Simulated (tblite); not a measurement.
**GFN1-xTB (ALPB ethylacetate) run of B2AsH5O (SMILES BOB[AsH2])**

What is the vertical singlet–triplet gap of B2AsH5O at GFN1-xTB (ALPB ethylacetate)? Input form: a Python script.

The calculation is run with tblite 0.8.0.

9 further runs of the same task are left out: 4 that didn't finish, 5 set aside as unsound or not needed.

## Step 1: Starting point

B2AsH5O has 9 atoms, charge 0, and is taken as a singlet. SMILES: `BOB[AsH2]`. The shape comes from GFN2-xTB, which is rough for such elements, and wasn't checked as a minimum. This is one conformer, not always the lowest.

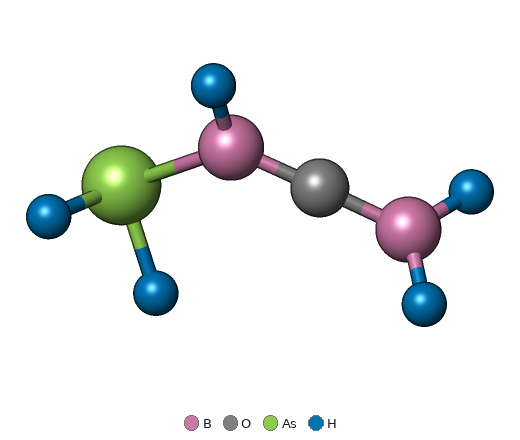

The structure, seen from a chosen angle (boron pink, oxygen grey, arsenic green, hydrogen blue).

## Step 2: The polarisability at GFN1-xTB (ALPB ethylacetate)

Input file job.py:

```python
import json
import numpy as np
from tblite.interface import Calculator
from tblite.library import ffi
from tblite.interface import symbols_to_numbers

geometry = """
B     -0.001370     1.903810     0.275760
O      0.235280     0.634520     0.411970
B      0.438330    -0.635540     0.532070
As    -0.857200    -2.011010    -0.269250
H     -0.662680     2.456680     1.081140
H      0.451020     2.480620    -0.648350
H      1.379620    -1.010660     1.146860
H      0.231970    -2.664210    -1.075910
H     -1.214980    -1.154200    -1.454290
"""
lines = [l.split() for l in geometry.strip().splitlines()]
symbols = [l[0] for l in lines]
numbers = np.array(symbols_to_numbers(symbols))
positions = np.array([l[1:4] for l in lines], float) / 0.529177210903

def dipole(field):
    calc = Calculator("GFN1-xTB", numbers, positions, charge=0, uhf=0)
    calc.set("verbosity", 0)
    calc.set("accuracy", 0.01)
    calc.add("spin-polarization", 1.0)
    calc.add("alpb-solvation", "ethylacetate")
    calc.add("electric-field", ffi.new("double[3]", list(field)))
    return calc.singlepoint()

F = 0.002  # field step, atomic units
res = dipole([0.0, 0.0, 0.0])
alpha = np.array([(dipole(F * v).get('dipole') - dipole(-F * v).get('dipole')) / (2 * F) for v in np.eye(3)])
print(f"E = {res.get('energy'):.8f} Eh")
print("polarizability tensor (bohr^3)")
for row in alpha:
    print("".join(f"{v:12.4f}" for v in row))
w = np.linalg.eigvalsh((alpha + alpha.T) / 2)
print("principal values", np.round(w, 3), " isotropic %.3f" % w.mean())
out = {k: np.asarray(res.get(k)).tolist() for k in ("energy", "gradient", "charges", "dipole", "orbital-energies", "orbital-occupations")}
out.update(symbols=symbols, positions=(positions * 0.529177210903).tolist(), alpha=alpha.tolist())
json.dump(out, open("results.json", "w"))
```

Run with:

```sh
$ python job.py
```

Log:

```text
E = -12.60620543 Eh
polarizability tensor (bohr^3)
     52.4170     -2.3708      5.7102
     -2.3713     91.8635      7.0874
      5.7103      7.0828     53.3457
principal values [46.192 58.264 93.17 ]  isotropic 65.875
```

It took 0.22 s on 1 thread of Arm Neoverse V2, shared host.

## Step 3: The triplet

Input file script.py:

```python
import json
import numpy as np
from tblite.interface import Calculator
from tblite.library import ffi
from tblite.interface import symbols_to_numbers

geometry = """
B     -0.001370     1.903810     0.275760
O      0.235280     0.634520     0.411970
B      0.438330    -0.635540     0.532070
As    -0.857200    -2.011010    -0.269250
H     -0.662680     2.456680     1.081140
H      0.451020     2.480620    -0.648350
H      1.379620    -1.010660     1.146860
H      0.231970    -2.664210    -1.075910
H     -1.214980    -1.154200    -1.454290
"""
lines = [l.split() for l in geometry.strip().splitlines()]
symbols = [l[0] for l in lines]
numbers = np.array(symbols_to_numbers(symbols))
positions = np.array([l[1:4] for l in lines], float) / 0.5291772

def dipole(field):
    xtb = Calculator("GFN1-xTB", numbers, positions, charge=0, uhf=2)
    xtb.set("verbosity", 0)
    xtb.set("accuracy", 0.01)
    xtb.add("spin-polarization", 1.0)
    xtb.add("alpb-solvation", "ethylacetate")
    xtb.add("electric-field", ffi.new("double[3]", list(field)))
    return xtb.singlepoint()

F = 0.002  # field step, atomic units
wfn = dipole([0.0, 0.0, 0.0])
alpha = np.array([(dipole(F * v).get('dipole') - dipole(-F * v).get('dipole')) / (2 * F) for v in np.eye(3)])
print(f"E = {wfn.get('energy'):.8f} Eh")
print("polarizability tensor (bohr^3)")
for row in alpha:
    print("".join(f"{v:12.4f}" for v in row))
w = np.linalg.eigvalsh((alpha + alpha.T) / 2)
print("principal values", np.round(w, 3), " isotropic %.3f" % w.mean())
out = {k: np.asarray(wfn.get(k)).tolist() for k in ("energy", "gradient", "charges", "dipole", "orbital-energies", "orbital-occupations")}
out.update(symbols=symbols, positions=(positions * 0.529177210903).tolist(), alpha=alpha.tolist())
json.dump(out, open("results.json", "w"))
```

Run with:

```sh
$ python script.py
```

Log:

```text
E = -12.45272895 Eh
polarizability tensor (bohr^3)
     65.3586      3.3488     18.7953
      3.2955    109.8892     15.0669
     18.7962     15.0262     59.6351
principal values [ 42.146  77.197 115.54 ]  isotropic 78.294
```

Wall time 0.2 s (1 thread of Arm Neoverse V2, shared host).

## Step 4: Results

At GFN1-xTB (ALPB ethylacetate):

| quantity | value |
| --- | --- |
| singlet: total energy | -12.60621 Eh |
| singlet: dipole moment | 0.69 D |
| singlet: HOMO energy | -10.50 eV |
| singlet: LUMO energy | -6.26 eV |
| singlet: HOMO–LUMO gap | 4.23 eV |
| singlet: largest force on an atom | 2.260 eV/Å |
| singlet: mean static polarisability | 65.9 bohr³ |
| triplet: total energy | -12.45273 Eh |
| triplet: dipole moment | 1.96 D |
| triplet: HOMO energy (as the program lists it) | -6.45 eV |
| triplet: LUMO energy (as the program lists it) | -5.93 eV |
| triplet: largest force on an atom | 4.438 eV/Å |
| triplet: mean static polarisability | 78.3 bohr³ |
| vertical energy of the triplet above the singlet | 4.176 eV |

What this shows: At this shape the triplet lies 4.18 eV (96 kcal/mol) above the singlet. The largest force (singlet) is 2.26 eV/Å: the shape isn't a stationary point for this species at this level. Mulliken charges (triplet) run from -0.40 on O2 to +0.37 on B1.
